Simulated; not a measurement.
**Run report: C$_{2}$H$_{3}$ClNSi, frequency calculation**

The run: frequency calculation of C$_{2}$H$_{3}$ClNSi, multiplicity 2. Method and program: HF/STO-3G, UHF.

The geometry was optimised with HF/STO-3G. Figures and captions count atoms from 1; the log counts them from 0 in places.

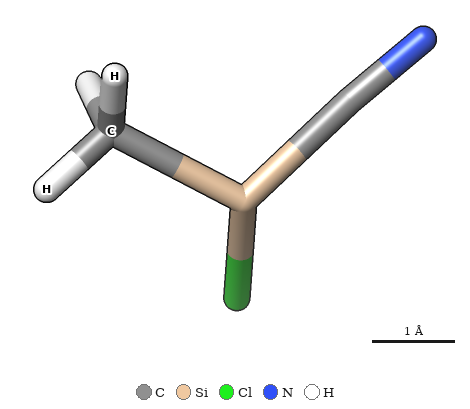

Figure 1. The input geometry (stick view, seen at a tilt). Bond lengths as drawn: Cl–Si 2.09 Å, C–H 1.08 Å, C–N 1.18 Å and C–Si 1.81 to 1.86 Å.

**The input**
```yaml
crystal:
  periodic: [false, false, false]
  atoms:
    - {symbol: C, position_ang: [-0.707759, -0.541093, 0.782629]}
    - {symbol: Si, position_ang: [0.576835, 0.685226, 0.216782]}
    - {symbol: Cl, position_ang: [2.486111, -0.125480, 0.504262]}
    - {symbol: C, position_ang: [0.398737, 0.988889, -1.560442]}
    - {symbol: N, position_ang: [0.260057, 1.311101, -2.691154]}
    - {symbol: H, position_ang: [-0.591414, -1.487847, 0.268609]}
    - {symbol: H, position_ang: [-0.628051, -0.723015, 1.846571]}
    - {symbol: H, position_ang: [-1.702317, -0.164780, 0.577043]}
basis:
  gaussian: {orbitals: STO-3G}
magnetization: {spin_polarized: true, initial_magnetization: 1}
hamiltonian: {xc: hf}
phonons: {temperatures: {t_min: 298.15, t_max: 298.15, t_step: 1}}
```

Machine: 1 thread of Arm Neoverse V1, 24 GiB of memory available, shared host.

Launch command:
```bash
dft run run.yaml --threads 1 --pin off --max-ram 3480MiB --events-out events.jsonl --progress --plain --runs-dir runs
```

**What the program printed**
```
Functional definition: HF
  name "HF"
  exchange = exact_x
  correlation = 0
488 factors; integrals over basis functions are off by at most 1.5e-5 eV
mean field evaluation 1: about -23683.0721 eV, gradient 2.6e1 eV
mean field evaluation 2: about -23683.1198 eV, gradient 2.6e1 eV
mean field evaluation 4: about -23687.7714 eV, gradient 2.5e0 eV
mean field evaluation 8: about -23687.8906 eV, gradient 4.0e-1 eV
mean field evaluation 16: about -23688.0055 eV, gradient 8.9e-4 eV
mean field -23688.00012705 eV, -870.5179483659 hartree, gradient 2.5e-5 eV, S^2 1.056680; 0 other end points of the search recorded, 0 dependent functions left out
the calculation of the forces begins
reference -23688.00012705 eV, -870.5179483659 hartree; 27, 26 occupied and 9, 10 virtual orbitals, 488 factors
these checks for a lower state are left out or cut short: stability, starts, cluster_reference, orbital_swaps, neighbouring_geometries, increment
488 factors; integrals over basis functions are off by at most 1.5e-5 eV
mean field -23687.99991958 eV, -870.5179407417 hartree, gradient 2.4e-6 eV, S^2 1.056684; 0 other end points of the search recorded, 0 dependent functions left out
[... from here on the field's lines of each further geometry are left out, up to the last ...]
the calculation of the forces begins
reference -23688.00010135 eV, -870.5179474213 hartree; 27, 26 occupied and 9, 10 virtual orbitals, 488 factors
these checks for a lower state are left out or cut short: stability, starts, cluster_reference, orbital_swaps, neighbouring_geometries, increment
488 factors; integrals over basis functions are off by at most 1.5e-5 eV
mean field evaluation 448: about -23688.0001 eV, gradient 2.7e-6 eV
mean field -23688.00010290 eV, -870.5179474785 hartree, gradient 2.4e-6 eV, S^2 1.056679; 0 other end points of the search recorded, 0 dependent functions left out
the calculation of the forces begins
reference -23688.00010290 eV, -870.5179474785 hartree; 27, 26 occupied and 9, 10 virtual orbitals, 488 factors
Total energy: -23688.00012705 eV, -870.5179483659 hartree
Atom 0 at    -0.707759    -0.541093     0.782629 Å, force     0.001177    -0.000292     0.000170 eV/Å
Atom 1 at     0.576835     0.685226     0.216782 Å, force    -0.001539     0.001531    -0.000353 eV/Å
Atom 2 at     2.486111    -0.125480     0.504262 Å, force     0.000080    -0.000445    -0.000486 eV/Å
Atom 3 at     0.398737     0.988889    -1.560442 Å, force     0.000775    -0.001075     0.001780 eV/Å
Atom 4 at     0.260057     1.311101    -2.691154 Å, force    -0.000090     0.000482    -0.001129 eV/Å
Atom 5 at    -0.591414    -1.487847     0.268609 Å, force    -0.000224    -0.000145     0.000173 eV/Å
Atom 6 at    -0.628051    -0.723015     1.846571 Å, force    -0.000213    -0.000402     0.000172 eV/Å
Atom 7 at    -1.702317    -0.164780     0.577043 Å, force     0.000033     0.000348    -0.000326 eV/Å
Dipole moment:    -0.553182     0.152811     0.583657 e Å
Vibrations: 121.18 133.88 176.39 223.07 403.10 422.87 595.17 715.14 888.23 1043.41 1061.97 1654.06 1663.13 1819.69 1823.79 3570.54 3751.18 3760.05 cm⁻¹, zero-point energy 1.477076 eV
```

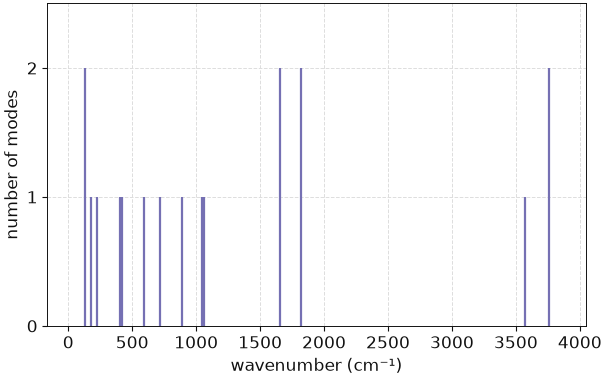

Figure 2. Harmonic vibrational wavenumbers from the force constants; neighbouring modes closer than 17 cm⁻¹ are counted in one stick. 18 modes from 121 to 3760 cm⁻¹, none imaginary.

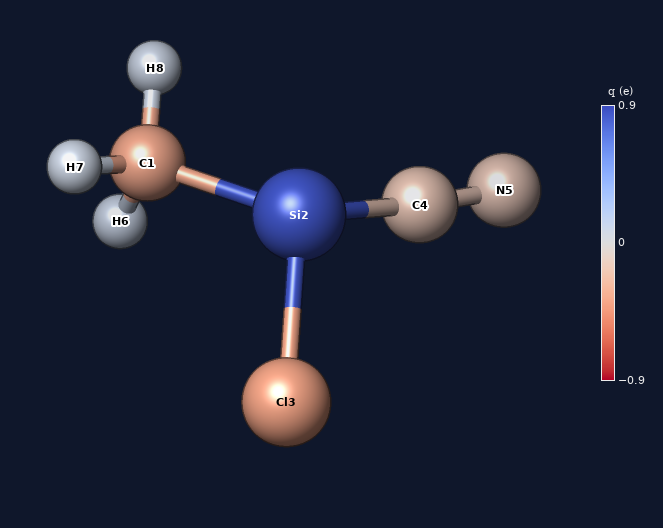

Figure 3. Mulliken charges, as the colour of each atom (ball-and-stick view, seen at a tilt; atoms are numbered from 1 in the order of the input; Mulliken charges depend strongly on the basis). By element: C −0.37 to −0.17, Si +0.86, Cl −0.38, N −0.17 and H +0.07 to +0.08 e.

**Summary**

```json
{"quantity": "outcome", "value": "converged"}
{"quantity": "total energy", "value": "−870.517948 hartree"}
{"quantity": "basis functions", "value": "36"}
{"quantity": "largest force", "value": "0.002 eV/Å"}
{"quantity": "⟨S²⟩", "value": "1.057"}
{"quantity": "zero-point energy", "value": "0.054282 hartree"}
{"quantity": "dipole moment", "value": "3.93 D"}
{"quantity": "wavenumbers, lowest and highest", "value": "121 and 3760 cm⁻¹"}
{"quantity": "wall time", "value": "34 s"}
{"quantity": "peak memory", "value": "0.098 GiB"}
```

⟨S²⟩ is 1.06 against 0.75 for a pure state: the solution is spin-contaminated.
